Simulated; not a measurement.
# Y₃N: geometry relaxation

The run: geometry relaxation of Y₃N (Fm-3m, 4 atoms in the cell). Method and program: DFT, PBE, plane waves, PAW, no spin polarisation.

The structure was made by a generator, so it may or may not be a known phase.

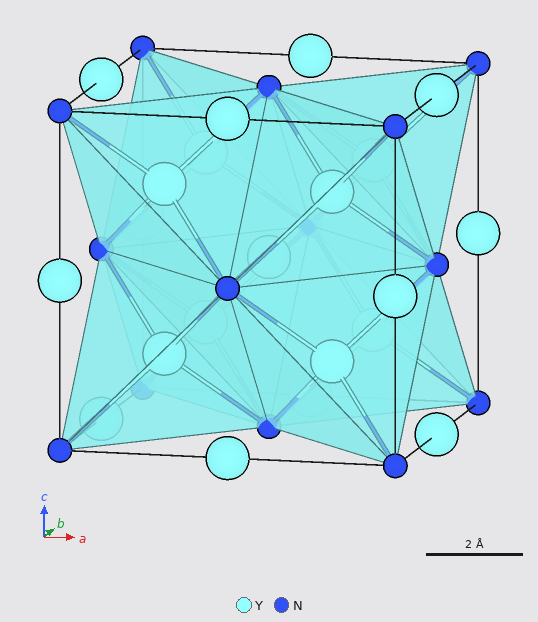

**Figure 1.** The starting structure (polyhedral view of the cell 4 times as large as that of the calculation, set on its symmetry axes, seen slightly off an axis; polyhedra are completed across the faces of the cell).

### Input
```yaml
crystal:
  lattice:
    - [0.0, 3.5998048697, 3.5998048697]
    - [3.5998048697, 0.0, 3.5998048697]
    - [3.5998048697, 3.5998048697, 0.0]
  atoms:
    - { symbol: "Y", position: [0.25, 0.25, 0.25] }
    - { symbol: "Y", position: [0.75, 0.75, 0.75] }
    - { symbol: "Y", position: [0.5, 0.5, 0.5] }
    - { symbol: "N", position: [0.0, 0.0, 0.0] }
basis:
  ecutwfc: 420
kpoints:
  mp_grid: { grid: [12, 12, 12] }
hamiltonian:
  xc: pbe
scf:
  occupations: { method: gaussian, width: 0.1 }
output:
  forces: true
  eigenvalues: true
  stress: true
relax:
  adjacent_minimum: "off"
  f_tol: 0.1
  max_steps: 80
  cell: { stress_tol: 0.05 }
  max_displacement: 0.5
```

Machine: 1 thread of Arm Neoverse N1, 24 GiB of memory available, shared host.

Launched with:
```bash
dft run input.yaml --threads 1 --pin off --max-ram 2048MiB --backend cpu --events-out ev --progress --plain --runs-dir out
```

### Output
```
Engine: dft, aarch64-unknown-linux-gnu
Pseudopotentials: kind: paw
Pseudopotential: Y, paw, valence charge 11, recommended cutoff 420 eV (normal), Y.paw
Pseudopotential: N, paw, valence charge 5, recommended cutoff 420 eV (normal), N.paw
Functional definition: PBE
  parameter kappa = 0.804
  parameter beta = 0.06672455060314922
  exchange = pbe_x(kappa = kappa, mu = beta*pi^2/3)
  correlation = pbe_c(beta = beta)
Crystal: 4 atoms, lattice volume = 93.297 Å³
Basis set: ecut = 420 eV, 1837 PW (Γ), exchange–correlation on 72×72×72 points (8 copies of the dense FFT grid, shifted against one another)
Bands: 23, of which v1, the nominal top of the filled ones, is band 19 counted from 1 (18 counted from 0)
Symmetry: 48 space group operations
Space group: Fm-3m (ITA 225), of the structure as read, at distance tolerance 4.5e-5 Å
k-points: 72 of 1728
Non-local potential: Y, projectors of the file, l = 0: 3, l = 1: 2, l = 2: 2, l = 3: 1
Non-local potential: N, projectors of the file, l = 0: 2, l = 1: 2, l = 2: 1
PAW form: soft (Blöchl's): semilocal exchange-correlation on the pseudo side does not see the compensation charge
PAW one-centre angular grid: Y, 590 points (default); XC on 64 Gauss nodes
PAW one-centre angular grid: N, 110 points (default); XC on 64 Gauss nodes
Initial density: superposition of atomic densities (neutral atoms: chi_scale 0, normalization atom), corrected by the library's trained network
Initial wavefunctions: pseudopotential atomic-orbital guess
Functional: x = pbe(κ = 0.804, μ = 0.2195149727645171), c = pbe(β = 0.06672455060314922)
SCF iter   1: F=—  HF=-11925.838469 eV  |F-HF|=—  |Δ(HF+E_count)|=         —  Δρ=3.88e-3  dr2=2.78e-2  ethr=1.77e-3  ⟨swp⟩=4.4  Hψ=6545  notcnv=0
preconditioner: auto → Kerker (q_TF=auto, 2.349 Å⁻¹)  [metal: Δε(μ)=0.006 eV  Ē_g=3.949 eV  σ=0.100 eV  W_gap=0.04  n_scr=14 (ndim 8)  ℏωp=14.4 eV  f_vac=0.000  D(μ)=6.63/eV (n_scr^D=64)]
SCF iter   2: F=—  HF=-11925.834787 eV  |F-HF|=—  |Δ(HF+E_count)|=   3.68e-3  Δρ=2.19e-3  dr2=8.02e-3  ethr=7.32e-5  ⟨swp⟩=1.0  Hψ=2235  notcnv=0
SCF iter   3: F=—  HF=-11925.834554 eV  |F-HF|=—  |Δ(HF+E_count)|=   2.33e-4  Δρ=3.46e-4  dr2=1.38e-4  ethr=2.11e-5  ⟨swp⟩=2.0  Hψ=2083  notcnv=0
SCF iter   4: F=—  HF=-11925.834567 eV  |F-HF|=—  |Δ(HF+E_count)|=   1.27e-5  Δρ=1.26e-4  dr2=1.77e-5  ethr=3.63e-7  ⟨swp⟩=2.4  Hψ=2388  notcnv=0
SCF iter   5: F=—  HF=-11925.834571 eV  |F-HF|=—  |Δ(HF+E_count)|=   3.42e-6  Δρ=2.72e-5  dr2=5.55e-7  ethr=4.66e-8  ⟨swp⟩=2.0  Hψ=2169  notcnv=0
SCF iter   6: F=-11925.834571 eV  HF=-11925.834571 eV  |F-HF|=2.05e-8  |Δ(HF+E_count)|=   1.20e-7  Δρ=6.39e-6  dr2=4.30e-8  ethr=2.63e-10  ⟨swp⟩=5.1  Hψ=6833  notcnv=0
SCF 1 converged in 6 iterations: F = -11925.834571 eV  dr2 = 4.30e-8
  greatest PAW one-centre occupation: 0.994 electrons in one spin orbital (limit 2), on the Y atom at site 2 (counted from 0), in its partial waves of l = 0
relax step   1: F+E_penalty+E_count = -11925.83457065 eV  Δ(F+E_penalty+E_count) = +0.000e0 eV  max|allowed force component| = 5.493e-18 eV/Å  Δτ_max = 0.0000 Å  P = +0.234 GPa  Ω = 93.297 Å³  (6 SCF iters, dr2 threshold 1.00e-7 eV, accepted)
Crystal: 4 atoms, lattice volume = 93.991 Å³
Initial density: handed on by an earlier stage of this run
Initial wavefunctions: those handed on with the density
iter 1 solved again at ethr=9.08e-6 eV; its pass at ethr=3.10e-3 eV (dr2=3.45e-3 eV) is discarded
SCF iter   1: F=—  HF=-11925.834894 eV  |F-HF|=—  |Δ(HF+E_count)|=         —  Δρ=1.33e-3  dr2=3.52e-3  ethr=9.08e-6  ⟨swp⟩=1.0  Hψ=7227  notcnv=0
preconditioner: auto → Kerker (q_TF=auto, 2.346 Å⁻¹)  [metal: Δε(μ)=0.004 eV  Ē_g=3.911 eV  σ=0.100 eV  W_gap=0.02  n_scr=14 (ndim 8)  ℏωp=14.3 eV  f_vac=0.000  D(μ)=6.85/eV (n_scr^D=64)]
SCF iter   2: F=—  HF=-11925.834557 eV  |F-HF|=—  |Δ(HF+E_count)|=   3.37e-4  Δρ=3.51e-4  dr2=3.41e-4  ethr=9.08e-6  ⟨swp⟩=2.0  Hψ=1813  notcnv=0
SCF iter   3: F=—  HF=-11925.834515 eV  |F-HF|=—  |Δ(HF+E_count)|=   4.17e-5  Δρ=1.28e-4  dr2=2.92e-5  ethr=8.98e-7  ⟨swp⟩=2.0  Hψ=1814  notcnv=0
SCF iter   4: F=—  HF=-11925.834513 eV  |F-HF|=—  |Δ(HF+E_count)|=   2.72e-6  Δρ=2.46e-5  dr2=5.59e-7  ethr=7.68e-8  ⟨swp⟩=2.0  Hψ=2153  notcnv=0
iter 5 did not close the SCF: its close was put off for the readings that it lacked (scf_convergence_deferred on its scf_iter line)
SCF iter   5: F=-11925.834513 eV  HF=-11925.834513 eV  |F-HF|=3.51e-9  |Δ(HF+E_count)|=   8.59e-8  Δρ=4.47e-6  dr2=1.82e-8  ethr=1.47e-9  ⟨swp⟩=2.4  Hψ=2375  notcnv=0
SCF iter   6: F=-11925.834513 eV  HF=-11925.834513 eV  |F-HF|=1.47e-10  |Δ(HF+E_count)|=   4.94e-9  Δρ=8.29e-7  dr2=4.83e-10  ethr=4.78e-11  ⟨swp⟩=2.1  Hψ=5299  notcnv=0
SCF 2 converged in 6 iterations: F = -11925.834513 eV  dr2 = 4.83e-10
relax step   2: F+E_penalty+E_count = -11925.83451264 eV  Δ(F+E_penalty+E_count) = +5.801e-5 eV  max|allowed force component| = 4.626e-17 eV/Å  Δτ_max = 0.0000 Å  P = -0.067 GPa  Ω = 93.991 Å³  energy of the carried Pulay correction = -4.156e-4 eV  (6 SCF iters, dr2 threshold 1.37e-7 eV, accepted)
Crystal: 4 atoms, lattice volume = 93.834 Å³
iter 1 solved again at ethr=4.60e-7 eV; its pass at ethr=3.10e-3 eV (dr2=1.75e-4 eV) is discarded
SCF iter   1: F=—  HF=-11925.834657 eV  |F-HF|=—  |Δ(HF+E_count)|=         —  Δρ=2.99e-4  dr2=1.78e-4  ethr=4.60e-7  ⟨swp⟩=1.0  Hψ=7226  notcnv=0
preconditioner: auto → Kerker (q_TF=auto, 2.347 Å⁻¹)  [metal: Δε(μ)=0.003 eV  Ē_g=3.899 eV  σ=0.100 eV  W_gap=0.02  n_scr=14 (ndim 8)  ℏωp=14.3 eV  f_vac=0.000  D(μ)=6.89/eV (n_scr^D=64)]
SCF iter   2: F=—  HF=-11925.834640 eV  |F-HF|=—  |Δ(HF+E_count)|=   1.76e-5  Δρ=7.89e-5  dr2=1.71e-5  ethr=4.60e-7  ⟨swp⟩=2.0  Hψ=1813  notcnv=0
SCF iter   3: F=—  HF=-11925.834640 eV  |F-HF|=—  |Δ(HF+E_count)|=   1.09e-7  Δρ=2.87e-5  dr2=1.45e-6  ethr=4.50e-8  ⟨swp⟩=2.0  Hψ=1815  notcnv=0
SCF iter   4: F=—  HF=-11925.834639 eV  |F-HF|=—  |Δ(HF+E_count)|=   7.62e-7  Δρ=5.46e-6  dr2=2.76e-8  ethr=3.81e-9  ⟨swp⟩=2.0  Hψ=2157  notcnv=0
iter 5 did not close the SCF: its close was put off for the readings that it lacked (scf_convergence_deferred on its scf_iter line)
SCF iter   5: F=-11925.834639 eV  HF=-11925.834639 eV  |F-HF|=2.93e-10  |Δ(HF+E_count)|=   4.22e-9  Δρ=1.07e-6  dr2=1.08e-9  ethr=7.26e-11  ⟨swp⟩=2.3  Hψ=2289  notcnv=0
SCF iter   6: F=-11925.834639 eV  HF=-11925.834639 eV  |F-HF|=5.46e-12  |Δ(HF+E_count)|=  2.36e-10  Δρ=1.90e-7  dr2=2.51e-11  ethr=2.84e-12  ⟨swp⟩=2.0  Hψ=5162  notcnv=0
SCF 3 converged in 6 iterations: F = -11925.834639 eV  dr2 = 2.51e-11
relax step   3: F+E_penalty+E_count = -11925.83463903 eV  Δ(F+E_penalty+E_count) = -1.264e-4 eV  max|allowed force component| = 5.291e-17 eV/Å  Δτ_max = 0.0000 Å  P = -0.000 GPa  Ω = 93.834 Å³  energy of the carried Pulay correction = -3.223e-4 eV  (6 SCF iters, dr2 threshold 1.14e-8 eV, accepted)
Initial wavefunctions: pseudopotential atomic-orbital guess (no wavefunctions were taken with the density)
iter 1 solved again at ethr=5.11e-8 eV; its pass at ethr=3.10e-3 eV (dr2=1.94e-5 eV) is discarded
SCF iter   1: F=—  HF=-11925.834989 eV  |F-HF|=—  |Δ(HF+E_count)|=         —  Δρ=1.64e-5  dr2=7.50e-8  ethr=5.11e-8  ⟨swp⟩=3.2  Hψ=11738  notcnv=0
preconditioner: auto → Kerker (q_TF=auto, 2.347 Å⁻¹)  [metal: Δε(μ)=0.003 eV  Ē_g=3.901 eV  σ=0.100 eV  W_gap=0.02  n_scr=14 (ndim 8)  ℏωp=14.3 eV  f_vac=0.000  D(μ)=6.88/eV (n_scr^D=64)]
SCF iter   2: F=—  HF=-11925.834992 eV  |F-HF|=—  |Δ(HF+E_count)|=   2.89e-6  Δρ=7.64e-6  dr2=5.95e-9  ethr=1.97e-10  ⟨swp⟩=2.0  Hψ=2369  notcnv=0
SCF iter   3: F=—  HF=-11925.834992 eV  |F-HF|=—  |Δ(HF+E_count)|=   6.74e-8  Δρ=1.93e-6  dr2=7.28e-10  ethr=1.57e-11  ⟨swp⟩=2.0  Hψ=2135  notcnv=0
iter 4 did not close the SCF: its close was put off for the readings that it lacked (scf_convergence_deferred on its scf_iter line)
SCF iter   4: F=-11925.834992 eV  HF=-11925.834992 eV  |F-HF|=3.64e-12  |Δ(HF+E_count)|=   4.01e-9  Δρ=1.16e-7  dr2=3.72e-12  ethr=1.92e-12  ⟨swp⟩=2.0  Hψ=2114  notcnv=0
iter 5 did not close the SCF: its close was put off for the readings that it lacked (scf_convergence_deferred on its scf_iter line)
SCF iter   5: F=-11925.834992 eV  HF=-11925.834992 eV  |F-HF|=0.00e0  |Δ(HF+E_count)|=  5.46e-12  Δρ=2.88e-8  dr2=4.58e-13  ethr=1.00e-12  ⟨swp⟩=1.0  Hψ=1656  notcnv=0
iter 6 did not close the SCF: its close was put off for the readings that it lacked (scf_convergence_deferred on its scf_iter line)
SCF iter   6: F=-11925.834992 eV  HF=-11925.834992 eV  |F-HF|=5.46e-12  |Δ(HF+E_count)|=  1.82e-12  Δρ=3.75e-9  dr2=1.52e-14  ethr=1.00e-12  ⟨swp⟩=1.0  Hψ=1656  notcnv=0
iter 7 did not close the SCF: its close was put off for the readings that it lacked (scf_convergence_deferred on its scf_iter line)
SCF iter   7: F=-11925.834992 eV  HF=-11925.834992 eV  |F-HF|=3.64e-12  |Δ(HF+E_count)|=    0.00e0  Δρ=8.06e-10  dr2=6.90e-16  ethr=1.00e-12  ⟨swp⟩=1.0  Hψ=1656  notcnv=0
SCF iter   8: F=-11925.834992 eV  HF=-11925.834992 eV  |F-HF|=1.82e-12  |Δ(HF+E_count)|=  3.64e-12  Δρ=2.72e-10  dr2=1.03e-16  ethr=1.00e-12  ⟨swp⟩=1.0  Hψ=3600  notcnv=0
SCF 4 converged in 8 iterations: F = -11925.834992 eV  dr2 = 1.03e-16
relax step   4: F+E_penalty+E_count = -11925.83499231 eV  Δ(F+E_penalty+E_count) = -3.533e-4 eV  max|allowed force component| = 5.291e-17 eV/Å  Δτ_max = 0.0000 Å  P = +0.005 GPa  Ω = 93.834 Å³  stress off target by 4.69e-3 GPa  SCF on the basis re-selected at this cell (its energy is not comparable with the rows above)  (8 SCF iters)
```

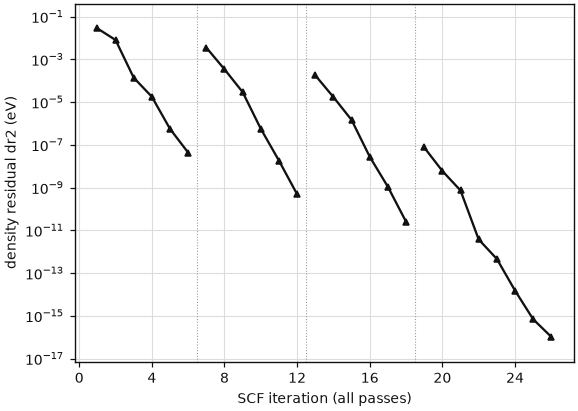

**Figure 2.** Convergence of the self-consistent field: density residual dr2 against the SCF iteration. The dotted lines part the SCF passes of the relaxation: geometry steps, rejected trials and re-solves on a re-selected basis. The passes take 6, 6, 6 and 8 iterations.

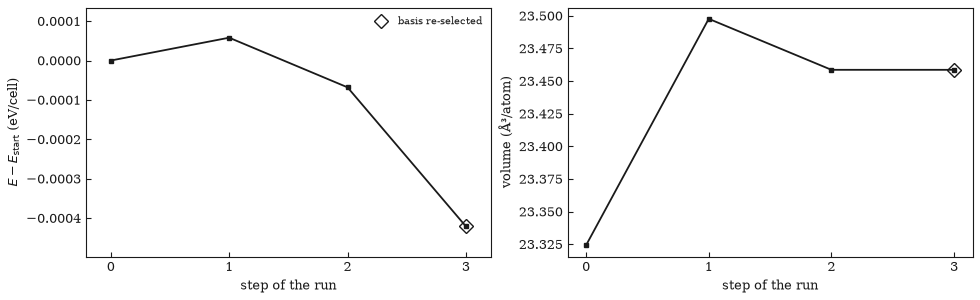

**Figure 3.** Progress of the relaxation, step by step (the first geometry is step 0 here and step 1 in the log). The energy falls by 0.1 meV per cell of the calculation in 2 geometry steps. All forces vanish by symmetry, so only the cell relaxes. The pressure goes from 0.23 to 0.00 GPa. No atom moves by more than 0.005 Å relative to the cell. Cell: a = b = c 7.200 → 7.213 Å (+0.2 %). Volume +0.6 %. Among the contacts that change: Y1–N4 3.118 → 3.123 Å. The space group stays Fm-3m (No. 225). A last SCF at the same geometry on a re-selected plane-wave basis shifts the energy by −0.4 meV per cell of the calculation. (Atoms are counted from 1 in the order of the input.)

```
basis re-selected at this cell: Δ(F+E_penalty+E_count) = -3.533e-4 eV, ΔP = +0.005 GPa vs the last step (what re-selecting the basis moved, of the pressure what is left beyond the Pulay correction that the steps carried, after the strain that the cell walked since its last selection, with what the two solves' SCF thresholds leave and, on support functions, any second-order correction that the steps lacked; it is no measure of the basis error at this ecutwfc). This SCF's stress stands 4.69e-3 GPa from its target on what of the cell is left free (relax.cell.stress_tol is 5.00e-2 GPa) and its largest allowed force component is 5.29e-17 eV/Å (relax.f_tol is 1.00e-1 eV/Å): within both
SCF converged after 8 iterations
Free energy (F): -11925.834992 eV
Harris-Foulkes:  -11925.834992 eV  (|F-HF|=1.82e-12)
Internal energy: -11925.800603 eV  (E = F + TS)
E sigma→0 (E₀):  -11925.817798 eV
Entropy (-TS):   -0.034389 eV (-8.597 meV/atom)
Fermi energy:    10.591116 eV
--- Per-component energies (eV) ---
  E_band       = -302.623677
  E_kinetic    = 1041.471597
  E_local      = -1833.510982  (includes V_loc(G=0)·N_el)
  E_nonlocal   = 199.372757
  E_hartree    = 569.940460
  E_xc         = -578.914634
  E_vxc        = -672.171966  (∫ρ·V_xc dr)
  E_paw        = -8602.222323  (= ΣΔE_a)
  E_vpaw       = -177.666093  (= ΣTr[D̂ρ^β])
  E_aug_tail   = 0.000090  (compensation charges beyond the density's cutoff)
  E_ewald      = -2721.937568
  E_smearing   = -0.034389  (= −TS)
  E_closure    = 0.000000  (closes the sum)
  Σ components = -11925.834992   (vs F -11925.834992, Δ=0.00e0)
--- Forces (eV/Å), atoms counted from 1 ---
  atom   1  Y     -0.00000000     0.00000000     0.00000000
  atom   2  Y      0.00000000    -0.00000000    -0.00000000
  atom   3  Y      0.00000000     0.00000000    -0.00000000
  atom   4  N     -0.00000000     0.00000000    -0.00000000
  max |Σ_I F_I| component: 1.04e-17 eV/Å
--- Stress (GPa, compression-positive) ---
        0.004689       0.000000       0.000000
        0.000000       0.004689       0.000000
        0.000000       0.000000       0.004689
  P = ⅓ Tr σ = 0.0047 GPa (0.047 kbar)
--- Band table (eV; the first three rows and the last of 72) ---
  k-point 0: bands = ["-32.0480", "-31.8602", "-31.7282", "-12.2802", "-12.2802", "-12.2802", "-12.0718", "-12.0718", "-12.0718", "-11.5445", "-11.5445", "-11.5445", "-1.9361", "7.5411", "8.2007", "8.2007", "8.2007", "9.2618", "9.2618", "11.3037", "11.3037", "11.3037", "12.8244"]
  k-point 1: bands = ["-32.0436", "-31.8612", "-31.7318", "-12.3037", "-12.2939", "-12.2939", "-12.0591", "-12.0591", "-12.0342", "-11.5601", "-11.5433", "-11.5433", "-1.9280", "7.3891", "8.1711", "8.1711", "8.4748", "9.3749", "9.3749", "11.2142", "11.2681", "11.2681", "12.7330"]
  k-point 2: bands = ["-32.0308", "-31.8644", "-31.7419", "-12.3402", "-12.3251", "-12.3251", "-12.0308", "-12.0308", "-11.9612", "-11.6004", "-11.5398", "-11.5398", "-1.9065", "7.2119", "8.1176", "8.1176", "8.9991", "9.6680", "9.6680", "10.9620", "11.1806", "11.1806", "12.5338"]
  k-point 71: bands = ["-31.8919", "-31.8919", "-31.8562", "-12.5796", "-12.3504", "-12.3504", "-12.1150", "-11.7972", "-11.7913", "-11.5947", "-11.5947", "-11.5176", "-1.8192", "7.7635", "7.7635", "8.3794", "9.5770", "10.2529", "10.2529", "10.8435", "11.0701", "12.0515", "12.0515"]
--- Relaxed structure (3 steps of the walk, 3 accepted, 1 SCFs on fresh bases) ---
  F+E_penalty+E_count = -11925.83499231 eV   max|allowed force component| = 5.291e-17 eV/Å   (the final SCF, on the basis selected at the relaxed cell)
  cell:  # Å, volume = 93.8345 Å³
    - [2.097860204168731e-34, 3.6067064109553066, 3.6067064109553066]
    - [3.6067064109553066, -3.861336618678688e-35, 3.6067064109553066]
    - [3.6067064109553066, 3.6067064109553066, -3.1846075205597433e-35]
  atoms:
    - { symbol: Y, position: [0.24999999999999997, 0.24999999999999997, 0.24999999999999997] }
    - { symbol: Y, position: [0.75, 0.75, 0.75] }
    - { symbol: Y, position: [0.49999999999999994, 0.49999999999999994, 0.49999999999999994] }
    - { symbol: N, position: [-1.377928214126565e-34, 1.3441418044273042e-34, 9.427104933097948e-35] }
```

### Trajectory as extended XYZ (Å, eV, eV/Å), 4 frames, from step=1 to step=4
```
4
Lattice="0.0000 3.5998 3.5998 3.5998 0.0000 3.5998 3.5998 3.5998 0.0000" Properties=species:S:1:pos:R:3:forces:R:3 step=1 energy=-11925.83457 pressure_GPa=0.23
Y     1.7999    1.7999    1.7999    0.0000   0.0000   0.0000
Y     5.3997    5.3997    5.3997    0.0000   0.0000   0.0000
Y     3.5998    3.5998    3.5998    0.0000   0.0000   0.0000
N     0.0000    0.0000    0.0000    0.0000   0.0000   0.0000
4
Lattice="0.0000 3.6087 3.6087 3.6087 0.0000 3.6087 3.6087 3.6087 0.0000" Properties=species:S:1:pos:R:3:forces:R:3 step=2 energy=-11925.83451 pressure_GPa=-0.07
Y     1.8044    1.8044    1.8044    0.0000   0.0000   0.0000
Y     5.4131    5.4131    5.4131    0.0000   0.0000   0.0000
Y     3.6087    3.6087    3.6087    0.0000   0.0000   0.0000
N     0.0000    0.0000    0.0000    0.0000   0.0000   0.0000
4
Lattice="0.0000 3.6067 3.6067 3.6067 0.0000 3.6067 3.6067 3.6067 0.0000" Properties=species:S:1:pos:R:3:forces:R:3 step=3 energy=-11925.83464 pressure_GPa=-0.00
Y     1.8034    1.8034    1.8034    0.0000   0.0000   0.0000
Y     5.4101    5.4101    5.4101    0.0000   0.0000   0.0000
Y     3.6067    3.6067    3.6067    0.0000   0.0000   0.0000
N     0.0000    0.0000    0.0000    0.0000   0.0000   0.0000
4
Lattice="0.0000 3.6067 3.6067 3.6067 0.0000 3.6067 3.6067 3.6067 0.0000" Properties=species:S:1:pos:R:3:forces:R:3 step=4 energy=-11925.83499 pressure_GPa=0.00
Y     1.8034    1.8034    1.8034    0.0000   0.0000   0.0000
Y     5.4101    5.4101    5.4101    0.0000   0.0000   0.0000
Y     3.6067    3.6067    3.6067    0.0000   0.0000   0.0000
N     0.0000    0.0000    0.0000    0.0000   0.0000   0.0000
```

### Key numbers

- outcome: converged
- space group (tolerance 0.01 Å): Fm-3m (225)
- electrons treated: 38
- free energy: −11925.8350 eV
- Fermi energy: 10.591 eV
- gap on the k-point mesh: none (metallic)
- pressure: 0.00 GPa
- final volume: 93.83 Å³
- largest force (length of the vector) at the end: under 0.001 eV/Å
- final cell: a = 5.101 Å, b = 5.101 Å, c = 5.101 Å, α = 60.00°, β = 60.00°, γ = 60.00°
- wall time: 58 s
- peak memory: 0.43 GiB

### Notes

Settings chosen away from the usual ones: relax.f_tol set to 0.1 (from 0.01); relax.max_displacement set to 0.5.
